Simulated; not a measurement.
**Run report: NbHClOF3, molecular dynamics (part 2 of 2)**

The same run, continued: NbHClOF3, SMILES [OH][Nb]([F])([F])([F])[Cl]; RKS revPBE-d3bjatm/def2-SVP. The geometry comes from this level: PBE0-D4/def2-TZVP.

Geometry of the input (Å):
```
O  0.4497  -1.2766  -0.7533
Nb -0.0832  0.2508  0.1493
F  0.9954  -0.1731  1.5802
F  -1.8389  -0.3036  0.1280
F  0.5617  1.3181  -1.2059
Cl -0.7516  2.1762  1.2815
H  0.7281  -2.0598  -1.2253
```

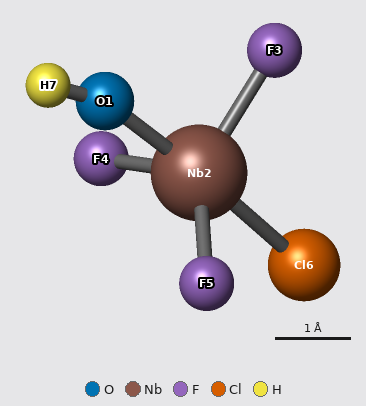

Fig. 1: The geometry at step 27 of the log (ball-and-stick view, seen at a tilt; atoms are numbered from 1 in the order of the input).

```
Total energy: -24279.19984249 eV, -892.2441371787 hartree
Atom 0 at     0.108787    -1.179980    -1.117697 Å, force    -0.214379     0.107308     0.228620 eV/Å
Atom 1 at    -0.130579     0.242461     0.154929 Å, force    -2.252494    -0.383987    -1.504660 eV/Å
Atom 2 at     0.590892    -0.591968     1.575677 Å, force     1.268935    -0.748675     1.517309 eV/Å
Atom 3 at    -1.943309    -0.276663     0.173888 Å, force     0.214175     0.501692     0.039954 eV/Å
Atom 4 at     0.683572     1.340911    -1.074427 Å, force     0.790021     0.672674    -0.647461 eV/Å
Atom 5 at    -0.635252     2.289552     1.294085 Å, force    -0.078109    -0.498010    -0.053128 eV/Å
Atom 6 at    -0.336701    -1.742698    -1.792067 Å, force     0.271850     0.348998     0.419367 eV/Å
Dipole moment:     0.081725    -0.482790    -0.376373 e Å
```

**Trajectory as extended XYZ (Å, eV, eV/Å), 14 of the 51 frames kept, from step=0 to step=50**
```
7
Properties=species:S:1:pos:R:3:forces:R:3 step=0 time_fs=0.0 energy=-24279.40567 temperature=600.0
O     0.4497   -1.2766   -0.7533    0.0485  -0.1487  -0.0822
Nb   -0.0832    0.2508    0.1493   -0.0975   0.2786   0.1651
F     0.9954   -0.1731    1.5802    0.5194  -0.2135   0.6763
F    -1.8389   -0.3036    0.1280   -0.8344  -0.2758  -0.0172
F     0.5617    1.3181   -1.2059    0.3116   0.4975  -0.6529
Cl   -0.7516    2.1762    1.2815   -0.1685   0.4848   0.2852
H     0.7281   -2.0598   -1.2253    0.2208  -0.6229  -0.3743
7
Properties=species:S:1:pos:R:3:forces:R:3 step=4 time_fs=4.0 energy=-24279.40045 temperature=520.0
O     0.4332   -1.2731   -0.7412    0.4654  -1.0716  -0.8789
Nb   -0.0803    0.2627    0.1521    0.0548   0.0811  -0.1506
F     0.9725   -0.2433    1.5832    0.4059   0.0082   0.6267
F    -1.8324   -0.3104    0.1268   -0.7799  -0.1569   0.0050
F     0.5671    1.3381   -1.2219    0.1744   0.1639  -0.2722
Cl   -0.7452    2.1754    1.2683   -0.1943   0.6718   0.4454
H     0.7179   -2.0522   -1.2599   -0.1262   0.3036   0.2246
7
Properties=species:S:1:pos:R:3:forces:R:3 step=8 time_fs=8.0 energy=-24279.37239 temperature=551.1
O     0.4124   -1.2795   -0.7407    0.1104   0.2075  -0.2374
Nb   -0.0794    0.2754    0.1514    0.3885  -0.3939  -0.2868
F     0.9511   -0.3144    1.5847    0.1688   0.3031   0.3803
F    -1.8249   -0.3193    0.1260   -0.7518  -0.0140   0.0292
F     0.5752    1.3591   -1.2356    0.0465  -0.1298   0.0509
Cl   -0.7394    2.1831    1.2613   -0.1804   0.6953   0.5043
H     0.6881   -2.0197   -1.2768    0.2179  -0.6682  -0.4405
7
Properties=species:S:1:pos:R:3:forces:R:3 step=12 time_fs=12.0 energy=-24279.33249 temperature=586.4
O     0.3908   -1.2871   -0.7419    0.4936  -0.5423  -1.0896
Nb   -0.0776    0.2849    0.1482    0.4414  -0.8749  -0.1664
F     0.9257   -0.3801    1.5896   -0.0650   0.6111   0.0780
F    -1.8242   -0.3368    0.1255   -0.5032   0.2249   0.0520
F     0.5868    1.3850   -1.2398   -0.0534  -0.3826   0.2827
Cl   -0.7378    2.1939    1.2614   -0.1532   0.5806   0.4663
H     0.6262   -2.0200   -1.3511   -0.1603   0.3832   0.3769
7
Properties=species:S:1:pos:R:3:forces:R:3 step=15 time_fs=15.0 energy=-24279.27487 temperature=560.0
O     0.3672   -1.2977   -0.7481    0.1433   0.9180  -0.0257
Nb   -0.0791    0.2878    0.1451    0.4257  -1.1448  -0.0647
F     0.9032   -0.4286    1.5930   -0.2227   0.8287  -0.1653
F    -1.8282   -0.3519    0.1299   -0.2889   0.4112   0.0654
F     0.5998    1.4044   -1.2395   -0.1507  -0.6133   0.4731
Cl   -0.7374    2.2023    1.2604   -0.1207   0.4505   0.4126
H     0.5792   -1.9826   -1.3712    0.2140  -0.8503  -0.6955
7
Properties=species:S:1:pos:R:3:forces:R:3 step=19 time_fs=19.0 energy=-24279.20559 temperature=522.0
O     0.3342   -1.3072   -0.7601    0.5247  -0.0170  -1.0869
Nb   -0.0828    0.2911    0.1423    0.2918  -1.6083   0.0258
F     0.8700   -0.4883    1.5979   -0.3648   1.0839  -0.4241
F    -1.8397   -0.3677    0.1371    0.0186   0.6525   0.0829
F     0.6114    1.4225   -1.2370   -0.2256  -0.7978   0.6188
Cl   -0.7362    2.2148    1.2561   -0.0928   0.3102   0.3622
H     0.5157   -2.0027   -1.4300   -0.1519   0.3766   0.4213
7
Properties=species:S:1:pos:R:3:forces:R:3 step=23 time_fs=23.0 energy=-24279.14418 temperature=421.2
O     0.3031   -1.3151   -0.7843    0.4195   0.6679  -0.5678
Nb   -0.0847    0.2934    0.1377   -0.0067  -2.1005   0.2790
F     0.8358   -0.5378    1.6064   -0.4799   1.2898  -0.7264
F    -1.8570   -0.3736    0.1415    0.4059   0.8681   0.0775
F     0.6249    1.4324   -1.2274   -0.2305  -0.8472   0.6171
Cl   -0.7327    2.2294    1.2549   -0.0491   0.1193   0.2681
H     0.4313   -1.9848   -1.4765   -0.0591   0.0026   0.0526
7
Properties=species:S:1:pos:R:3:forces:R:3 step=27 time_fs=27.0 energy=-24279.12333 temperature=452.7
O     0.2664   -1.3095   -0.8150    0.5231   0.4100  -0.8325
Nb   -0.0882    0.2906    0.1336   -0.3328  -2.0680   0.5569
F     0.7996   -0.5709    1.6105   -0.4633   1.3305  -0.8603
F    -1.8719   -0.3683    0.1474    0.5672   0.9595   0.0765
F     0.6332    1.4368   -1.2141   -0.1933  -0.8272   0.5430
Cl   -0.7236    2.2460    1.2606    0.0030  -0.0912   0.1514
H     0.3652   -1.9577   -1.5444   -0.1038   0.2863   0.3649
7
Properties=species:S:1:pos:R:3:forces:R:3 step=31 time_fs=31.0 energy=-24279.13704 temperature=633.8
O     0.2320   -1.2905   -0.8492    0.5230   0.1620  -0.9998
Nb   -0.0957    0.2867    0.1300   -0.3474  -1.6129   0.8176
F     0.7574   -0.5961    1.6124   -0.3919   1.2904  -0.9143
F    -1.8804   -0.3538    0.1601    0.4505   0.9173   0.0514
F     0.6443    1.4403   -1.2033   -0.2107  -0.8315   0.5343
Cl   -0.7105    2.2622    1.2715    0.0347  -0.2665   0.0348
H     0.2565   -1.9080   -1.6146   -0.0581   0.3411   0.4762
7
Properties=species:S:1:pos:R:3:forces:R:3 step=35 time_fs=35.0 energy=-24279.17506 temperature=611.6
O     0.1964   -1.2649   -0.8878    0.5718   0.7089   0.0147
Nb   -0.1002    0.2804    0.1294   -0.5127  -1.0122   1.1432
F     0.7168   -0.6100    1.6120   -0.2261   1.1280  -0.8342
F    -1.8901   -0.3346    0.1769    0.3713   0.8462   0.0068
F     0.6590    1.4340   -1.1824   -0.1461  -0.7055   0.3969
Cl   -0.6962    2.2788    1.2810    0.0441  -0.4150  -0.0676
H     0.0908   -1.8190   -1.6598   -0.1023  -0.5504  -0.6599
7
Properties=species:S:1:pos:R:3:forces:R:3 step=38 time_fs=38.0 energy=-24279.22067 temperature=667.5
O     0.1745   -1.2439   -0.9192    0.2765  -0.4654  -1.3180
Nb   -0.1032    0.2724    0.1316   -0.8415  -0.6367   1.1951
F     0.6883   -0.6151    1.6005    0.0461   0.8509  -0.4759
F    -1.8960   -0.3240    0.1898    0.2698   0.7692  -0.0180
F     0.6636    1.4169   -1.1587    0.0448  -0.3971   0.1060
Cl   -0.6868    2.2881    1.2872    0.0420  -0.4943  -0.1116
H    -0.0247   -1.8019   -1.7103    0.1622   0.3735   0.6223
7
Properties=species:S:1:pos:R:3:forces:R:3 step=42 time_fs=42.0 energy=-24279.26893 temperature=737.5
O     0.1530   -1.2225   -0.9764    0.3598   0.0589  -0.2792
Nb   -0.1098    0.2581    0.1370   -1.3257  -0.3773   0.8081
F     0.6509   -0.6094    1.5886    0.4905   0.3181   0.1793
F    -1.9053   -0.3098    0.1955    0.1245   0.6311  -0.0355
F     0.6669    1.3866   -1.1235    0.3802   0.1054  -0.3444
Cl   -0.6716    2.2909    1.2904    0.0125  -0.5277  -0.1164
H    -0.1430   -1.7568   -1.7260   -0.0417  -0.2085  -0.2121
7
Properties=species:S:1:pos:R:3:forces:R:3 step=46 time_fs=46.0 energy=-24279.25146 temperature=719.7
O     0.1343   -1.2055   -1.0419    0.1727   0.2132   0.1175
Nb   -0.1177    0.2482    0.1453   -1.9012  -0.3306  -0.2709
F     0.6165   -0.6008    1.5763    0.9836  -0.3039   1.0064
F    -1.9209   -0.2920    0.1865    0.1133   0.5362  -0.0188
F     0.6713    1.3596   -1.0961    0.6722   0.5135  -0.6394
Cl   -0.6532    2.2905    1.2934   -0.0292  -0.5209  -0.0893
H    -0.2608   -1.7417   -1.7467   -0.0115  -0.1075  -0.1055
7
Properties=species:S:1:pos:R:3:forces:R:3 step=50 time_fs=50.0 energy=-24279.19975 temperature=797.6
O     0.1088   -1.1800   -1.1177   -0.2144   0.1073   0.2286
Nb   -0.1306    0.2425    0.1549   -2.2525  -0.3840  -1.5047
F     0.5909   -0.5920    1.5757    1.2689  -0.7487   1.5173
F    -1.9433   -0.2767    0.1739    0.2142   0.5017   0.0400
F     0.6836    1.3409   -1.0744    0.7900   0.6727  -0.6475
Cl   -0.6353    2.2896    1.2941   -0.0781  -0.4980  -0.0531
H    -0.3367   -1.7427   -1.7921    0.2718   0.3490   0.4194
```

**Key numbers**

| quantity | value |
| --- | --- |
| outcome | finished |
| mean temperature over the second half | 656 K |
| trajectory | 50 steps, 50 fs |
| ensemble | nvt_langevin |
| temperature in the input | 700 K |
| time step | 1 fs |
| potential energy (last step) | −24279.1998 eV |
| mean-field energy (last step) | −24278.8380 eV |
| dispersion energy (last step) | −0.3619 eV |
| SCF solution under orbital rotations (last step) | stable |
| largest force (length of the vector) (last step) | 2.736 eV/Å |
| dipole moment (last step) | 2.97 D |
| wall time | 57 s (CPU time 3.5 min) |
| peak memory | 0.45 GiB |

**Remarks**

So short a trajectory is not equilibrated. The logged temperature at the start can lie below the typed one, since it is counted over all degrees of freedom.

Hardware: 4 threads of AMD EPYC 7B13. The host was shared, and the program was a development build.
